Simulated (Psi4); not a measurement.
**Run report: C₂H₂F₄ (charge +1), energy and gradient calculation**

The run: energy and gradient calculation of C₂H₂F₄, charge +1, multiplicity 2. Method and program: HF/STO-3G, UHF (Psi4 1.11).

The run did not end well. The geometry is that of the parent species in another charge or spin state. The geometry comes from this level: PBE0-D4/def2-TZVP.

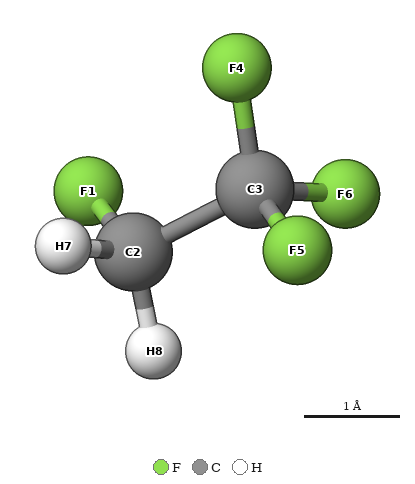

Figure 1. The input geometry (ball-and-stick view, seen at a tilt; atoms are numbered from 1 in the order of the input). Bond lengths as drawn: C–C 1.51 Å, C–F 1.33 to 1.36 Å and C–H 1.09 Å.

Input file (run.py)
```python
import psi4

psi4.set_memory('1600 MB')
psi4.set_num_threads(1)
psi4.core.set_output_file('output.dat', False)

m = psi4.geometry("""
1 2
F     -0.42443249    -2.84687241     1.72947735
C     -0.39911016    -1.39423993    -0.40005502
C      0.39911016     1.27424233     0.25605789
F      2.71062315     1.34416219     1.25175458
F      0.41025954     2.66791534    -1.85590003
F     -1.18032294     2.35006341     1.89520633
H      0.94864251    -2.17053943    -1.75763427
H     -2.29091498    -1.33244589    -1.22435356
units au
symmetry c1
""")

psi4.set_options({
    'basis': 'STO-3G',
    'reference': 'uhf',
    'puream': True,
    'e_convergence': 1e-09,
    'd_convergence': 1e-06,
    'scf_type': 'pk',
    'maxiter': 100,
    'soscf': True,
    'soscf_start_convergence': 0.001,
})

e_tot, wfn = psi4.gradient("hf", return_wfn=True)
psi4.oeprop(wfn, "MULLIKEN_CHARGES", "QUADRUPOLE", "MAYER_INDICES", title="HF")
print('gradient / Eh bohr^-1')
print(e_tot.np.round(6))
print(f'energy = {wfn.energy():.10f} Eh')
```

Launch command:
```bash
python run.py
```

Log
```
gradient() will perform analytic gradient computation.

   => Loading Basis Set <=

    Name: STO-3G
    Role: ORBITAL
    Keyword: BASIS

         ---------------------------------------------------------
                                   SCF
                              UHF Reference
                        1 Threads,   1525 MiB Core
         ---------------------------------------------------------

  ==> Geometry <==

    Molecular point group: c1
    Full point group: C1

    Geometry (in Bohr), charge = 1, multiplicity = 2:

       Center              X                  Y                   Z               Mass
    ------------   -----------------  -----------------  -----------------  -----------------
         F           -0.693537671289    -3.452838178399     1.213327011104    18.998403162730
         C           -0.668215341289    -2.000205698399    -0.916205358896    12.000000000000
         C            0.130004978711     0.668276561601    -0.260092448896    12.000000000000
         F            2.441517968711     0.738196421601     0.735604241104    18.998403162730
         F            0.141154358711     2.061949571601    -2.372050368896    18.998403162730
         F           -1.449428121289     1.744097641601     1.379055991104    18.998403162730
         H            0.679537328711    -2.776505198399    -2.273784608896     1.007825032230
         H           -2.560020161289    -1.938411658399    -1.740503898896     1.007825032230

  Running in c1 symmetry.

  Rotational constants: A =      0.17920  B =      0.09358  C =      0.09220 [cm^-1]
  Rotational constants: A =   5372.36917  B =   2805.47529  C =   2764.03758 [MHz]
  Nuclear repulsion =  273.039961114004711

  Charge       = 1
  Multiplicity = 2
  Electrons    = 49
  Nalpha       = 25
  Nbeta        = 24

  ==> Algorithm <==

  SCF Algorithm Type is PK.
  DIIS enabled.
  MOM disabled.
  Fractional occupation disabled.
  Guess Type is SAD.
  Energy threshold   = 1.00e-09
  Density threshold  = 1.00e-06
  Integral threshold = 1.00e-12

  ==> Primary Basis <==

  Basis Set: STO-3G
    Blend: STO-3G
    Number of shells: 20
    Number of basis functions: 32
    Number of Cartesian functions: 32
    Spherical Harmonics?: true
    Max angular momentum: 1

  ==> Integral Setup <==

  Using in-core PK algorithm.
   Calculation information:
      Number of atoms:                   8
      Number of AO shells:              20
      Number of primitives:             60
      Number of atomic orbitals:        32
      Number of basis functions:        32

      Integral cutoff                 1.00e-12
      Number of threads:                 1

  Performing in-core PK
  Using 279312 doubles for integral storage.
  We computed 19662 shell quartets total.
  Whereas there are 22155 unique shell quartets.

  ==> DiskJK: Disk-Based J/K Matrices <==

    J tasked:                  Yes
    K tasked:                  Yes
    wK tasked:                  No
    Memory [MiB]:             1144
    Schwarz Cutoff:          1E-12

  Minimum eigenvalue in the overlap matrix is 2.2802647078E-01.
  Reciprocal condition number of the overlap matrix is 1.0370720819E-01.
    Using symmetric orthogonalization.

  ==> Pre-Iterations <==

  SCF Guess: Superposition of Atomic Densities via on-the-fly atomic UHF (no occupation information).

   -------------------------
    Irrep   Nso     Nmo
   -------------------------
     A         32      32
   -------------------------
    Total      32      32
   -------------------------

  ==> Iterations <==

                        Total Energy        Delta E     RMS |[F,P]|

   @UHF iter SAD:  -465.39326367620697   -4.65393e+02   0.00000e+00
   @UHF iter   1:  -467.38823215083761   -1.99497e+00   2.24715e-02 ADIIS/DIIS
   @UHF iter   2:  -467.68795628233454   -2.99724e-01   1.02131e-02 ADIIS/DIIS
   @UHF iter   3:  -467.74750760021010   -5.95513e-02   1.33990e-03 ADIIS/DIIS
   @UHF iter   4:  -467.75080516647898   -3.29757e-03   7.16134e-04 ADIIS/DIIS
   @UHF iter   5:  -467.75185420050371   -1.04903e-03   5.65005e-04 SOSCF, nmicro=5
   @UHF iter   6:  -467.72632750537059    2.55267e-02   2.37892e-03 SOSCF, nmicro=5
   @UHF iter   7:  -467.74344803463430   -1.71205e-02   7.31768e-04 ADIIS/DIIS
   @UHF iter   8:  -467.74856323529173   -5.11520e-03   4.24671e-04 SOSCF, nmicro=5
Did not take a SOSCF step, using normal convergence methods
   @UHF iter   9:  -462.34824351541249    5.40032e+00   5.79800e-02 ADIIS/DIIS
   @UHF iter  10:  -467.75018272444913   -5.40194e+00   4.72903e-04 ADIIS/DIIS
   @UHF iter  11:  -467.75221049748575   -2.02777e-03   5.47320e-04 SOSCF, nmicro=5
   @UHF iter  12:  -467.72499643170568    2.72141e-02   2.45498e-03 SOSCF, nmicro=5
   @UHF iter  13:  -467.74308532383856   -1.80889e-02   8.33732e-04 ADIIS/DIIS
   @UHF iter  14:  -467.75204024661866   -8.95492e-03   5.52258e-04 SOSCF, nmicro=5
   @UHF iter  15:  -467.72407579763683    2.79644e-02   2.52485e-03 SOSCF, nmicro=5
   @UHF iter  16:  -467.74278265282737   -1.87069e-02   8.61793e-04 ADIIS/DIIS
   @UHF iter  17:  -467.75252805868286   -9.74541e-03   5.94916e-04 SOSCF, nmicro=5
   @UHF iter  18:  -467.72584732182719    2.66807e-02   2.42174e-03 SOSCF, nmicro=5
[... 72 lines of further cycles ...]
   @UHF iter  91:  -467.74409144308254    1.91459e-07   9.16867e-06 SOSCF, nmicro=5
   @UHF iter  92:  -467.74409162888333   -1.85801e-07   5.08337e-06 SOSCF, nmicro=5
   @UHF iter  93:  -467.74409145225940    1.76624e-07   8.75701e-06 SOSCF, nmicro=5
   @UHF iter  94:  -467.74409162583231   -1.73573e-07   5.10418e-06 SOSCF, nmicro=5
   @UHF iter  95:  -467.74409145169091    1.74141e-07   8.70777e-06 SOSCF, nmicro=5
   @UHF iter  96:  -467.74409162102006   -1.69329e-07   4.84998e-06 SOSCF, nmicro=5
   @UHF iter  97:  -467.74409145959328    1.61427e-07   8.33305e-06 SOSCF, nmicro=5
   @UHF iter  98:  -467.74409161843528   -1.58842e-07   4.86975e-06 SOSCF, nmicro=5
   @UHF iter  99:  -467.74409145900643    1.59429e-07   8.28709e-06 SOSCF, nmicro=5
   @UHF iter 100:  -467.74409161431134   -1.55305e-07   4.63857e-06 SOSCF, nmicro=5

PsiException: Could not converge SCF iterations in 100 iterations.

  Failed to converge.
```

Standard output
```
psi4.driver.p4util.exceptions.SCFConvergenceError: Could not converge SCF iterations in 100 iterations.
```

What the run reported

```csv
quantity,value
outcome,not converged
hardware,"1 thread of Intel Xeon @ 2.50GHz (Skylake/Cascade Lake), 176 GiB of memory available, shared host"
wall time,5.1 s
peak memory,0.18 GiB
```

What went wrong

The run did not converge: “psi4.driver.p4util.exceptions.SCFConvergenceError: Could not converge SCF iterations in 100 iterations.” Its last values are not results.
